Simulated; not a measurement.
# LiAl4O: what a guessed cell relaxes into, part 2 of 4

The task: take a trial cell of LiAl4O to zero force and stress.

DFT PBE, scalar-relativistic, plane waves, PAW. Earlier steps stand in the parts before.

## (4) Rough relaxation on the coarse mesh

Contents of input.yaml:

```yaml
crystal:
  lattice:
    - [3.82817168, 0.0, 0.0]
    - [0.0, 3.82817168, 0.0]
    - [0.0, 0.0, 4.27672459]
  atoms:
    - { symbol: Li, position: [0.5, 0.5, 0.0] }
    - { symbol: Al, position: [0.12716523, 0.5, 0.0] }
    - { symbol: Al, position: [0.87283477, 0.5, 0.0] }
    - { symbol: Al, position: [0.5, 0.12716523, 0.0] }
    - { symbol: Al, position: [0.5, 0.87283477, 0.0] }
    - { symbol: O, position: [0.5, 0.5, 0.5] }
basis:
  ecutwfc: 420
kpoints:
  mp_grid: { grid: [4, 4, 4] }
hamiltonian:
  xc: pbe
scf:
  occupations: { method: gaussian, width: 0.1 }
  lower_state_search: "off"
output:
  forces: true
  stress: true
  eigenvalues: true
relax:
  adjacent_minimum: "off"
  f_tol: 0.04
  max_steps: 70
  cell: { stress_tol: 0.4 }
```

On the command line:

```
$ dft run input.yaml --threads 1 --pin off --max-ram 2560MiB --backend cpu --events-out ev --progress --plain --runs-dir out
```

Output:

```text
Warning: RAYON_NUM_THREADS=1 ignored (pool sized by the plan → 1); use --threads N
Engine: dft, x86_64-unknown-linux-gnu
Pseudopotentials: kind: paw
Pseudopotential: Li, paw, valence charge 3, recommended cutoff 420 eV (normal), Li.paw
Pseudopotential: Al, paw, valence charge 3, recommended cutoff 420 eV (normal), Al.paw
Pseudopotential: O, paw, valence charge 6, recommended cutoff 420 eV (normal), O.paw
Functional definition: PBE
  parameter kappa = 0.804
  parameter beta = 0.06672455060314922
  exchange = pbe_x(kappa = kappa, mu = beta*pi^2/3)
  correlation = pbe_c(beta = beta)
Crystal: 6 atoms, lattice volume = 62.675 Å³
Basis set: ecut = 420 eV, 1231 PW (Γ), exchange–correlation on 54×54×60 points (8 copies of the dense FFT grid, shifted against one another)
Bands: 17, of which v1, the nominal top of the filled ones, is band 11 counted from 1 (10 counted from 0)
Symmetry: 16 space group operations
Space group: P4/mmm (ITA 123), of the structure as read, at distance tolerance 4.0e-5 Å
k-points: 18 of 64
Non-local potential: Li, projectors of the file, l = 0: 3, l = 1: 2, l = 2: 1
Non-local potential: Al, projectors of the file, l = 0: 2, l = 1: 2, l = 2: 1
Non-local potential: O, projectors of the file, l = 0: 2, l = 1: 2, l = 2: 1
PAW form: soft (Blöchl's): semilocal exchange-correlation on the pseudo side does not see the compensation charge
PAW one-centre angular grid: Li, 110 points (default); XC on 64 Gauss nodes
PAW one-centre angular grid: Al, 110 points (default); XC on 64 Gauss nodes
PAW one-centre angular grid: O, 110 points (default); XC on 64 Gauss nodes
Initial density: superposition of atomic densities (neutral atoms: chi_scale 0, normalization atom), corrected by the library's trained network
Initial wavefunctions: pseudopotential atomic-orbital guess
Functional: x = pbe(κ = 0.804, μ = 0.2195149727645171), c = pbe(β = 0.06672455060314922)
SCF iter   1: F=—  HF=-22384.124809 eV  |F-HF|=—  |Δ(HF+E_count)|=         —  Δρ=3.84e0  dr2=2.30e4  ethr=1.77e-3  ⟨swp⟩=56.7  Hψ=12247  notcnv=0  defer=31
preconditioner: auto → LDOS  [metal: Δε(μ)=0.053 eV  Ē_g=16.501 eV  σ=0.100 eV  W_gap=0.28  n_scr=14 (ndim 8)  ℏωp=4.7 eV  f_vac=0.312  D(μ)=13.84/eV (n_scr^D=268)  β→1.0]
SCF iter   2: F=—  HF=-4417.716307 eV  |F-HF|=—  |Δ(HF+E_count)|=    1.80e4  Δρ=2.78e0  dr2=3.34e3  ethr=1.77e-3  ⟨swp⟩=32.9  Hψ=9776  notcnv=0  defer=78
SCF iter   3: F=—  HF=-3072.886097 eV  |F-HF|=—  |Δ(HF+E_count)|=    1.34e3  Δρ=8.91e-1  dr2=6.44e2  ethr=1.77e-3  ⟨swp⟩=18.7  Hψ=5808  notcnv=0  defer=49
SCF iter   4: F=—  HF=-2824.027561 eV  |F-HF|=—  |Δ(HF+E_count)|=    2.49e2  Δρ=3.55e-1  dr2=8.88e1  ethr=1.77e-3  ⟨swp⟩=13.2  Hψ=3232  notcnv=0  defer=39
SCF iter   5: F=—  HF=-2802.711553 eV  |F-HF|=—  |Δ(HF+E_count)|=    2.13e1  Δρ=1.55e-1  dr2=9.36e0  ethr=1.77e-3  ⟨swp⟩=10.6  Hψ=1775  notcnv=0  defer=41
SCF iter   6: F=—  HF=-2802.058460 eV  |F-HF|=—  |Δ(HF+E_count)|=   6.53e-1  Δρ=8.34e-2  dr2=3.77e0  ethr=1.77e-3  ⟨swp⟩=8.6  Hψ=1241  notcnv=0  defer=33
SCF iter   7: F=—  HF=-2801.763365 eV  |F-HF|=—  |Δ(HF+E_count)|=   2.95e-1  Δρ=1.60e-2  dr2=1.72e-1  ethr=1.77e-3  ⟨swp⟩=5.9  Hψ=1022  notcnv=0  defer=30
SCF iter   8: F=—  HF=-2801.748206 eV  |F-HF|=—  |Δ(HF+E_count)|=   1.52e-2  Δρ=5.71e-3  dr2=1.29e-2  ethr=8.19e-4  ⟨swp⟩=4.8  Hψ=647  notcnv=0  defer=28
SCF iter   9: F=—  HF=-2801.751322 eV  |F-HF|=—  |Δ(HF+E_count)|=   3.12e-3  Δρ=3.22e-3  dr2=9.43e-3  ethr=6.15e-5  ⟨swp⟩=3.8  Hψ=629  notcnv=0  defer=27
SCF iter  10: F=—  HF=-2801.750210 eV  |F-HF|=—  |Δ(HF+E_count)|=   1.11e-3  Δρ=2.79e-4  dr2=6.49e-5  ethr=4.49e-5  ⟨swp⟩=2.8  Hψ=374  notcnv=0  defer=26
SCF iter  11: F=—  HF=-2801.750242 eV  |F-HF|=—  |Δ(HF+E_count)|=   3.20e-5  Δρ=1.85e-4  dr2=2.49e-5  ethr=3.09e-7  ⟨swp⟩=3.7  Hψ=661  notcnv=0  defer=25
SCF iter  12: F=—  HF=-2801.750239 eV  |F-HF|=—  |Δ(HF+E_count)|=   2.63e-6  Δρ=5.49e-5  dr2=2.43e-6  ethr=1.18e-7  ⟨swp⟩=1.8  Hψ=336  notcnv=0  defer=24
SCF iter  13: F=-2801.750239 eV  HF=-2801.750239 eV  |F-HF|=1.49e-8  |Δ(HF+E_count)|=   1.88e-7  Δρ=7.11e-6  dr2=2.37e-8  ethr=4.76e-10  ⟨swp⟩=23.6  Hψ=4928  notcnv=0
SCF 1 converged in 13 iterations: F = -2801.750239 eV  dr2 = 2.37e-8
relax step   1: F+E_penalty+E_count = -2801.75023895 eV  Δ(F+E_penalty+E_count) = +0.000e0 eV  max|allowed force component| = 8.533e1 eV/Å  Δτ_max = 0.0000 Å  P = +290.690 GPa  Ω = 62.675 Å³  (13 SCF iters, dr2 threshold 1.00e-7 eV, accepted)
[... from here on, the SCF cycles and remarks between the steps are left out ...]
relax step   2: F+E_penalty+E_count = -2834.32301623 eV  Δ(F+E_penalty+E_count) = -3.257e1 eV  max|allowed force component| = 4.632e1 eV/Å  Δτ_max = 0.0661 Å  P = +222.996 GPa  Ω = 68.858 Å³  energy of the carried Pulay correction = -1.155e-2 eV  (7 SCF iters, dr2 threshold 6.00e-7 eV, accepted)
relax step   3: F+E_penalty+E_count = -2856.45972998 eV  Δ(F+E_penalty+E_count) = -2.214e1 eV  max|allowed force component| = 2.141e1 eV/Å  Δτ_max = 0.0696 Å  P = +180.648 GPa  Ω = 75.117 Å³  energy of the carried Pulay correction = -2.220e-2 eV  (7 SCF iters, dr2 threshold 6.00e-7 eV, accepted)
relax step   4: F+E_penalty+E_count = -2870.26639031 eV  Δ(F+E_penalty+E_count) = -1.381e1 eV  max|allowed force component| = 7.254e0 eV/Å  Δτ_max = 0.0520 Å  P = +145.338 GPa  Ω = 81.594 Å³  energy of the carried Pulay correction = -3.226e-2 eV  (6 SCF iters, dr2 threshold 6.00e-7 eV, accepted)
relax step   5: F+E_penalty+E_count = -2879.75385103 eV  Δ(F+E_penalty+E_count) = -9.487e0 eV  max|allowed force component| = 8.521e-1 eV/Å  Δτ_max = 0.0290 Å  P = +115.839 GPa  Ω = 88.308 Å³  energy of the carried Pulay correction = -4.179e-2 eV  (6 SCF iters, dr2 threshold 6.00e-7 eV, accepted)
relax step   6: F+E_penalty+E_count = -2887.23713457 eV  Δ(F+E_penalty+E_count) = -7.483e0 eV  max|allowed force component| = 3.570e0 eV/Å  Δτ_max = 0.0123 Å  P = +88.065 GPa  Ω = 94.509 Å³  energy of the carried Pulay correction = -4.989e-2 eV  (6 SCF iters, dr2 threshold 6.00e-7 eV, accepted)
relax step   7: F+E_penalty+E_count = -2893.34073402 eV  Δ(F+E_penalty+E_count) = -6.104e0 eV  max|allowed force component| = 8.905e-1 eV/Å  Δτ_max = 0.0122 Å  P = +65.053 GPa  Ω = 100.833 Å³  energy of the carried Pulay correction = -5.754e-2 eV  (7 SCF iters, dr2 threshold 6.00e-7 eV, accepted)
relax step   8: F+E_penalty+E_count = -2897.87261867 eV  Δ(F+E_penalty+E_count) = -4.532e0 eV  max|allowed force component| = 1.615e-1 eV/Å  Δτ_max = 0.0040 Å  P = +46.537 GPa  Ω = 106.830 Å³  energy of the carried Pulay correction = -6.429e-2 eV  (6 SCF iters, dr2 threshold 6.00e-7 eV, accepted)
relax step   9: F+E_penalty+E_count = -2901.29483278 eV  Δ(F+E_penalty+E_count) = -3.422e0 eV  max|allowed force component| = 1.041e-2 eV/Å  Δτ_max = 0.0012 Å  P = +31.534 GPa  Ω = 112.158 Å³  energy of the carried Pulay correction = -6.992e-2 eV  (6 SCF iters, dr2 threshold 6.00e-7 eV, accepted)
relax step  10: F+E_penalty+E_count = -2903.84811540 eV  Δ(F+E_penalty+E_count) = -2.553e0 eV  max|allowed force component| = 2.793e-2 eV/Å  Δτ_max = 0.0002 Å  P = +19.610 GPa  Ω = 116.277 Å³  energy of the carried Pulay correction = -7.405e-2 eV  (6 SCF iters, dr2 threshold 6.00e-7 eV, accepted)
relax step  11: F+E_penalty+E_count = -2905.64677098 eV  Δ(F+E_penalty+E_count) = -1.799e0 eV  max|allowed force component| = 2.262e-1 eV/Å  Δτ_max = 0.0006 Å  P = +9.532 GPa  Ω = 117.965 Å³  energy of the carried Pulay correction = -7.569e-2 eV  (6 SCF iters, dr2 threshold 6.00e-7 eV, accepted)
relax step  12: F+E_penalty+E_count = -2906.51827626 eV  Δ(F+E_penalty+E_count) = -8.715e-1 eV  max|allowed force component| = 2.737e-1 eV/Å  Δτ_max = 0.0025 Å  P = +5.176 GPa  Ω = 115.815 Å³  energy of the carried Pulay correction = -7.360e-2 eV  (6 SCF iters, dr2 threshold 6.00e-7 eV, accepted)
relax step  13: F+E_penalty+E_count = -2906.87619545 eV  Δ(F+E_penalty+E_count) = -3.579e-1 eV  max|allowed force component| = 1.584e-2 eV/Å  Δτ_max = 0.0043 Å  P = +3.778 GPa  Ω = 112.466 Å³  energy of the carried Pulay correction = -7.023e-2 eV  (6 SCF iters, dr2 threshold 6.00e-7 eV, accepted)
relax step  14: F+E_penalty+E_count = -2906.90472166 eV  Δ(F+E_penalty+E_count) = -2.853e-2 eV  max|allowed force component| = 3.351e-1 eV/Å  Δτ_max = 0.0047 Å  P = -1.133 GPa  Ω = 117.182 Å³  energy of the carried Pulay correction = -7.493e-2 eV  (6 SCF iters, dr2 threshold 6.00e-7 eV, accepted)
relax step  15: F+E_penalty+E_count = -2906.91505035 eV  Δ(F+E_penalty+E_count) = -1.033e-2 eV  max|allowed force component| = 5.816e-2 eV/Å  Δτ_max = 0.0050 Å  P = -0.011 GPa  Ω = 115.832 Å³  energy of the carried Pulay correction = -7.361e-2 eV  (5 SCF iters, dr2 threshold 6.00e-7 eV, accepted)
relax step  16: F+E_penalty+E_count = -2906.91517351 eV  Δ(F+E_penalty+E_count) = -1.232e-4 eV  max|allowed force component| = 3.559e-4 eV/Å  Δτ_max = 0.0007 Å  P = -0.003 GPa  Ω = 115.854 Å³  energy of the carried Pulay correction = -7.363e-2 eV  (4 SCF iters, dr2 threshold 2.11e-7 eV, accepted)
relax step  17: F+E_penalty+E_count = -2912.69742048 eV  Δ(F+E_penalty+E_count) = -5.782e0 eV  max|allowed force component| = 2.398e-1 eV/Å  Δτ_max = 0.0000 Å  P = +20.950 GPa  Ω = 115.854 Å³  stress off target by 2.97e1 GPa  SCF on the basis re-selected at this cell (its energy is not comparable with the rows above)  (8 SCF iters)
relax step  18: F+E_penalty+E_count = -2913.87590001 eV  Δ(F+E_penalty+E_count) = -1.178e0 eV  max|allowed force component| = 1.510e-2 eV/Å  Δτ_max = 0.0023 Å  P = +14.722 GPa  Ω = 123.736 Å³  energy of the carried Pulay correction = -8.892e-3 eV  (6 SCF iters, dr2 threshold 6.00e-7 eV, accepted)
relax step  19: F+E_penalty+E_count = -2914.72749711 eV  Δ(F+E_penalty+E_count) = -8.516e-1 eV  max|allowed force component| = 1.828e-1 eV/Å  Δτ_max = 0.0010 Å  P = +10.086 GPa  Ω = 131.548 Å³  energy of the carried Pulay correction = -2.252e-2 eV  (6 SCF iters, dr2 threshold 6.00e-7 eV, accepted)
relax step  20: F+E_penalty+E_count = -2915.33059739 eV  Δ(F+E_penalty+E_count) = -6.031e-1 eV  max|allowed force component| = 3.183e-2 eV/Å  Δτ_max = 0.0056 Å  P = +6.778 GPa  Ω = 138.308 Å³  energy of the carried Pulay correction = -3.486e-2 eV  (5 SCF iters, dr2 threshold 6.00e-7 eV, accepted)
relax step  21: F+E_penalty+E_count = -2915.73436481 eV  Δ(F+E_penalty+E_count) = -4.038e-1 eV  max|allowed force component| = 5.079e-2 eV/Å  Δτ_max = 0.0020 Å  P = +4.237 GPa  Ω = 145.555 Å³  energy of the carried Pulay correction = -4.702e-2 eV  (5 SCF iters, dr2 threshold 6.00e-7 eV, accepted)
relax step  22: F+E_penalty+E_count = -2915.97315649 eV  Δ(F+E_penalty+E_count) = -2.388e-1 eV  max|allowed force component| = 2.057e-2 eV/Å  Δτ_max = 0.0031 Å  P = +2.385 GPa  Ω = 151.975 Å³  energy of the carried Pulay correction = -5.708e-2 eV  (6 SCF iters, dr2 threshold 6.00e-7 eV, accepted)
relax step  23: F+E_penalty+E_count = -2916.07245631 eV  Δ(F+E_penalty+E_count) = -9.930e-2 eV  max|allowed force component| = 2.344e-3 eV/Å  Δτ_max = 0.0028 Å  P = +0.649 GPa  Ω = 159.581 Å³  energy of the carried Pulay correction = -6.803e-2 eV  (5 SCF iters, dr2 threshold 6.00e-7 eV, accepted)
relax step  24: F+E_penalty+E_count = -2916.07656621 eV  Δ(F+E_penalty+E_count) = -4.110e-3 eV  max|allowed force component| = 4.867e-3 eV/Å  Δτ_max = 0.0006 Å  P = -0.002 GPa  Ω = 162.670 Å³  energy of the carried Pulay correction = -7.220e-2 eV  (4 SCF iters, dr2 threshold 6.00e-7 eV, accepted)
relax step  25: F+E_penalty+E_count = -2916.39154468 eV  Δ(F+E_penalty+E_count) = -3.150e-1 eV  max|allowed force component| = 1.732e-3 eV/Å  Δτ_max = 0.0000 Å  P = +1.613 GPa  Ω = 162.670 Å³  stress off target by 2.22e0 GPa  SCF on the basis re-selected at this cell (its energy is not comparable with the rows above)  (6 SCF iters)
relax step  26: F+E_penalty+E_count = -2916.45733198 eV  Δ(F+E_penalty+E_count) = -6.579e-2 eV  max|allowed force component| = 1.700e-3 eV/Å  Δτ_max = 0.0013 Å  P = +0.622 GPa  Ω = 170.410 Å³  energy of the carried Pulay correction = -5.118e-3 eV  (5 SCF iters, dr2 threshold 6.00e-7 eV, accepted)
relax step  27: F+E_penalty+E_count = -2916.46255249 eV  Δ(F+E_penalty+E_count) = -5.221e-3 eV  max|allowed force component| = 5.629e-3 eV/Å  Δτ_max = 0.0007 Å  P = -0.100 GPa  Ω = 176.714 Å³  energy of the carried Pulay correction = -1.088e-2 eV  (5 SCF iters, dr2 threshold 6.00e-7 eV, accepted)
relax step  28: F+E_penalty+E_count = -2916.47500060 eV  Δ(F+E_penalty+E_count) = -1.245e-2 eV  max|allowed force component| = 6.139e-3 eV/Å  Δτ_max = 0.0000 Å  P = -0.082 GPa  Ω = 176.714 Å³  stress off target by 8.84e-2 GPa  SCF on the basis re-selected at this cell (its energy is not comparable with the rows above)  (6 SCF iters)
basis re-selected at this cell: Δ(F+E_penalty+E_count) = -1.245e-2 eV, ΔP = +0.018 GPa vs the last step (what re-selecting the basis moved, of the pressure what is left beyond the Pulay correction that the steps carried, after the strain that the cell walked since its last selection, with what the two solves' SCF thresholds leave and, on support functions, any second-order correction that the steps lacked; it is no measure of the basis error at this ecutwfc). The dense FFT grid was sized anew with the basis: this SCF ran on 54×54×24 points, the steps before it on 50×50×24, so part of this shift can come from that change (see relax.cell in the input reference). This SCF's stress stands 8.84e-2 GPa from its target on what of the cell is left free (relax.cell.stress_tol is 4.00e-1 GPa) and its largest allowed force component is 6.14e-3 eV/Å (relax.f_tol is 4.00e-2 eV/Å): within both
SCF converged after 6 iterations
Free energy (F): -2916.475001 eV
Harris-Foulkes:  -2916.475001 eV  (|F-HF|=9.50e-11)
Internal energy: -2916.459444 eV  (E = F + TS)
E sigma→0 (E₀):  -2916.467222 eV
Entropy (-TS):   -0.015556 eV (-2.593 meV/atom)
Fermi energy:    1.484644 eV
--- Per-component energies (eV) ---
  E_band       = -149.563390
  E_kinetic    = 270.664659
  E_local      = -1398.303022  (includes V_loc(G=0)·N_el)
  E_nonlocal   = 61.030439
  E_hartree    = 594.359723
  E_xc         = -233.337569
  E_vxc        = -210.070692  (∫ρ·V_xc dr)
  E_paw        = -2047.057866  (= ΣΔE_a)
  E_vpaw       = -61.606637  (= ΣTr[D̂ρ^β])
  E_aug_tail   = 0.002338  (compensation charges beyond the density's cutoff)
  E_ewald      = -163.818147
  E_smearing   = -0.015556  (= −TS)
  E_closure    = 0.000000  (closes the sum)
  Σ components = -2916.475001   (vs F -2916.475001, Δ=0.00e0)
--- Forces (eV/Å), atoms counted from 1 ---
  atom   1  Li     0.00000000    -0.00000000     0.00000000
  atom   2  Al    -0.00613943     0.00000000     0.00000000
  atom   3  Al     0.00613943     0.00000000     0.00000000
  atom   4  Al     0.00000000    -0.00613943     0.00000000
  atom   5  Al     0.00000000     0.00613943     0.00000000
  atom   6  O      0.00000000     0.00000000     0.00000000
  max |Σ_I F_I| component: 2.60e-18 eV/Å
--- Stress (GPa, compression-positive) ---
       -0.079197       0.000000       0.000000
        0.000000      -0.079197       0.000000
        0.000000       0.000000      -0.088371
  P = ⅓ Tr σ = -0.0823 GPa (-0.823 kbar)
--- Band table (eV; the first three rows and the last of 18) ---
  k-point 0: bands = ["-42.7872", "-15.8062", "-5.3389", "-4.4543", "-4.3207", "-4.3207", "-2.4562", "-0.0056", "-0.0056", "0.2218", "1.0428", "1.5749", "1.5749", "3.4426", "4.6132", "6.2334", "6.2334"]
  k-point 1: bands = ["-42.7792", "-16.0226", "-4.6290", "-3.5902", "-3.5358", "-3.5358", "-2.1172", "0.1796", "0.1796", "1.2718", "1.8413", "2.3896", "2.3896", "2.9944", "3.3225", "4.3727", "4.3727"]
  k-point 2: bands = ["-42.7711", "-16.2294", "-3.4379", "-1.9590", "-1.9590", "-1.7505", "-1.1890", "-0.5683", "-0.5683", "-0.5519", "0.1998", "2.7872", "2.7872", "2.9391", "3.3274", "4.0713", "4.0713"]
  k-point 17: bands = ["-42.7711", "-16.2293", "-2.8870", "-2.4043", "-2.4043", "-2.1109", "-2.1109", "0.5595", "0.5595", "0.7429", "1.1426", "1.8030", "1.8030", "2.1236", "2.2822", "2.6637", "4.8496"]
--- Relaxed structure (25 steps of the walk, 25 accepted, 3 SCFs on fresh bases) ---
  F+E_penalty+E_count = -2916.47500060 eV   max|allowed force component| = 6.139e-3 eV/Å   (the final SCF, on the basis selected at the relaxed cell)
  cell:  # Å, volume = 176.7141 Å³
    - [7.483638326188, -8.903462378401611e-33, 0.0]
    - [-1.9297602171297826e-32, 7.483638326187999, 0.0]
    - [0.0, 0.0, 3.1553366117253394]
  atoms:
    - { symbol: Li, position: [0.5, 0.49999999999999994, 0.0] }
    - { symbol: Al, position: [0.1797388587415462, 0.49999999999999994, 0.0] }
    - { symbol: Al, position: [0.8202611412584537, 0.49999999999999994, 0.0] }
    - { symbol: Al, position: [0.5, 0.17973885874154616, 0.0] }
    - { symbol: Al, position: [0.5, 0.8202611412584536, 0.0] }
    - { symbol: O, position: [0.5, 0.49999999999999994, 0.4999999999999999] }
```

Wall time 52 s (1 thread of Intel Xeon Platinum 8488C (Sapphire Rapids), shared host); peak memory 0.47 GiB.

Relaxation path:

```
step  energy from step 1 (eV/cell)  largest force component (eV/Å)  pressure (GPa)  volume (Å³)
   1                        0.0000                         85.3285          290.69        62.67
   2                      -32.5728                         46.3239          223.00        68.86
   3                      -54.7095                         21.4101          180.65        75.12
   4                      -68.5162                          7.2542          145.34        81.59
   5                      -78.0036                          0.8521          115.84        88.31
   6                      -85.4869                          3.5699           88.06        94.51
   7                      -91.5905                          0.8905           65.05       100.83
   8                      -96.1224                          0.1615           46.54       106.83
   9                      -99.5446                          0.0104           31.53       112.16
  10                     -102.0979                          0.0279           19.61       116.28
  11                     -103.8965                          0.2262            9.53       117.97
  12                     -104.7680                          0.2737            5.18       115.82
  13                     -105.1260                          0.0158            3.78       112.47
  14                     -105.1545                          0.3351           -1.13       117.18
  15                     -105.1648                          0.0582           -0.01       115.83
  16                     -105.1649                          0.0004            0.00       115.85
  17                     -110.9472                          0.2398           20.95       115.85
  18                     -112.1257                          0.0151           14.72       123.74
  19                     -112.9773                          0.1828           10.09       131.55
  20                     -113.5804                          0.0318            6.78       138.31
  21                     -113.9841                          0.0508            4.24       145.55
  22                     -114.2229                          0.0206            2.38       151.98
  23                     -114.3222                          0.0023            0.65       159.58
  24                     -114.3263                          0.0049            0.00       162.67
  25                     -114.6413                          0.0017            1.61       162.67
  26                     -114.7071                          0.0017            0.62       170.41
  27                     -114.7123                          0.0056           -0.10       176.71
  28                     -114.7248                          0.0061           -0.08       176.71
```

Step 1 is the start. Steps 17, 25, 28 each repeat the geometry before them on a plane-wave basis chosen anew, so the energy can jump there without any move.

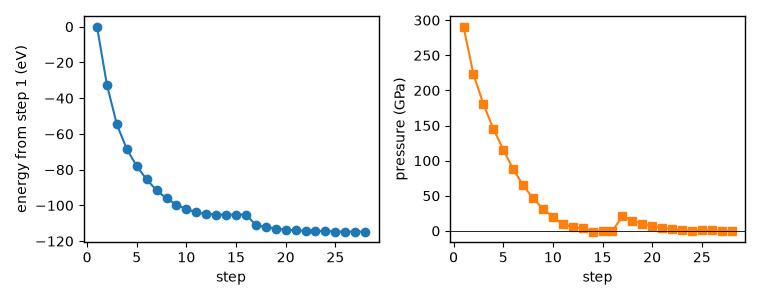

Energy and pressure along the relaxation.

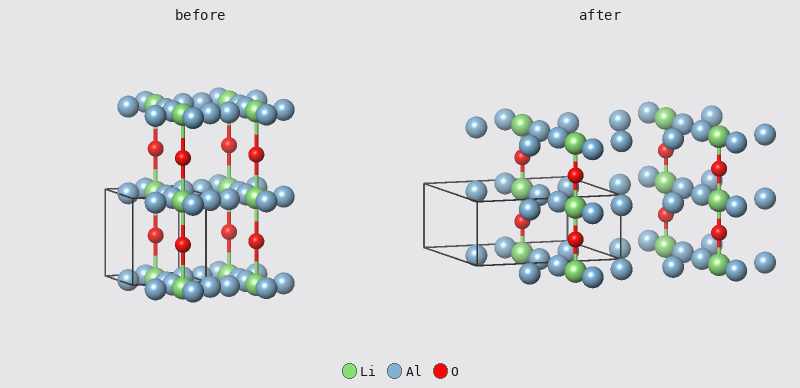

The structure before (left) and after (right) the relaxation, drawn at the same scale.

|  | before | after | change |
| --- | --- | --- | --- |
| a (Å) | 3.828 | 7.484 | +95.5 % |
| b (Å) | 3.828 | 7.484 | +95.5 % |
| c (Å) | 4.277 | 3.155 | -26.2 % |
| volume (Å³/atom) | 10.45 | 29.45 | +182.0 % |
| shortest distance (Å) | 0.974 | 1.578 | +62.0 % |
| space group (0.01 Å) | P4/mmm | P4/mmm | same |

Forces and stress were held to the start's 16 operations: a distortion of lower symmetry was not tested.

(Part 2 of 4 ends here.)
